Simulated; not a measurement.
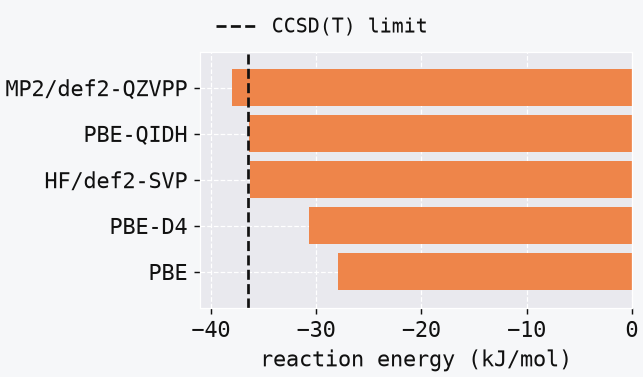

Electronic reaction energy of CH₇GeNSi ([SiH3][CH]1[NH][GeH2]1) + CH₈BNSi (BN[SiH2]C) → CH₁₀BNSi₂ (BN([SiH3])[SiH2]C) + CH₅GeN ([CH2]1[NH][GeH2]1) (SMILES in brackets) at several levels (functionals in def2-TZVPP unless a basis is named), isolated molecules at PBE0-D4 triple-zeta geometries, minima by their frequencies, no zero-point or thermal terms. The line is frozen-core CCSD(T) at the basis limit (MP2 extrapolated from triple and quadruple zeta, plus CCSD(T) less MP2 in a smaller set). PBE-QIDH holds a correlation term that converges slowly with the basis, so part of the distance to the limit is basis error. No dispersion term is added to PBE-QIDH and PBE. The distance of MP2/def2-QZVPP and HF/def2-SVP to the limit includes basis error.

**What range do the values span, the line included?**

From −38.0 kJ/mol (MP2/def2-QZVPP) to −27.9 kJ/mol (PBE).

**What do zero-point energy and temperature add?**

Zero-point change 0.7 kJ/mol; at 298.15 K and 1 bar the CCSD(T) limit plus thermal terms gives an enthalpy of reaction of −36.1 and a free energy of −34.6 kJ/mol (harmonic PBE0-D4 modes, ideal gas).

Caveats: no scalar relativity up to krypton; outer-core shells are correlated without core-valence functions, which makes the correlated values less sure; one conformer of each flexible molecule.
